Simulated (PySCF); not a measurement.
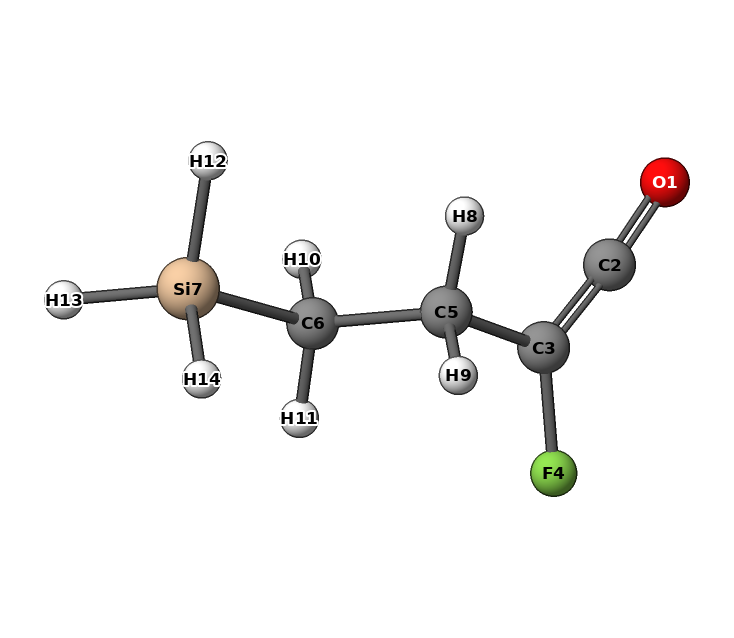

The questions are on Hirshfeld charges. The geometry was computed by an optimisation with GFN2-xTB. No frequency run is at hand to confirm it as a minimum. Level of theory: PBE0/pcSseg-1, gas phase (PySCF 2.14.0).

Question: Which atom carries the highest charge (most positive or least negative)?

Answer: Si7 (0.32 e).

Question: And the lowest?

Answer: C6 (−0.16 e).

List the Hirshfeld charges.

```tsv
atom	value (e)
O1	−0.15
C2	0.17
C3	0.02
F4	−0.09
C5	−0.07
C6	−0.16
Si7	0.32
H8	0.05
H9	0.05
H10	0.04
H11	0.04
H12	−0.08
H13	−0.07
H14	−0.08
```

The geometry is semi-empirical. Around Si such bond lengths and angles can be off by a tenth of an ångström or more and by several degrees, and values that hang on the shape move with them.

Time and hardware: the PBE0/pcSseg-1 NMR shielding run behind this (14 atoms in its input) took 27 s (wall time) on one thread of Arm Neoverse V1, with a peak memory of 0.75 GiB. The host was shared, so the time is rough.
